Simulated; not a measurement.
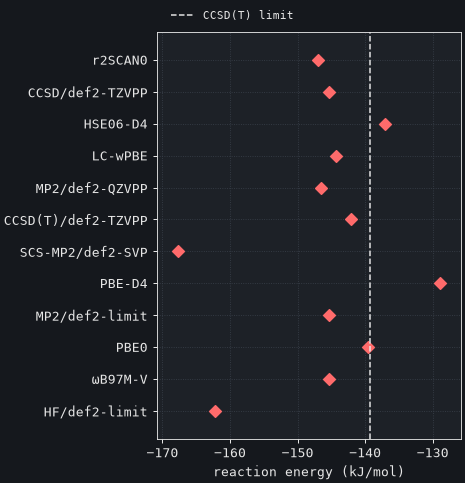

Electronic reaction energy of BSiH₃OClF (O[SiH2]B(F)Cl) + NH₃ (N) → BNH₂ClF (NB(F)Cl) + SiH₄O (O[SiH3]) (SMILES in brackets) at several levels (functionals in def2-TZVPP unless a basis is named), isolated molecules at PBE0-D4 triple-zeta geometries, minima by their frequencies, no zero-point or thermal terms. The line is frozen-core CCSD(T) at the basis limit (MP2 extrapolated from triple and quadruple zeta, plus CCSD(T) less MP2 in a smaller set). No dispersion term is added to r2SCAN0, LC-wPBE and PBE0. The distance of CCSD/def2-TZVPP, MP2/def2-QZVPP, CCSD(T)/def2-TZVPP and SCS-MP2/def2-SVP to the limit includes basis error.

Q: Which level comes closest to the line (CCSD(T) limit), and which misses most?

A: Closest PBE0 (−139.6 kJ/mol), against −139.3 kJ/mol; farthest SCS-MP2/def2-SVP (−167.8 kJ/mol).

Q: Give the values.

A:
```
             level  kJ/mol  less CCSD(T) limit
           r2SCAN0  −147.0                −7.8
   CCSD/def2-TZVPP  −145.4                −6.1
          HSE06-D4  −137.1                 2.2
           LC-wPBE  −144.3                −5.0
    MP2/def2-QZVPP  −146.6                −7.3
CCSD(T)/def2-TZVPP  −142.1                −2.8
  SCS-MP2/def2-SVP  −167.8               −28.5
            PBE-D4  −128.9                10.4
    MP2/def2-limit  −145.4                −6.1
              PBE0  −139.6                −0.3
           ωB97M-V  −145.3                −6.1
     HF/def2-limit  −162.2               −22.9
     CCSD(T) limit  −139.3                 0.0
```

Known limits of this run: one conformer of each flexible molecule.
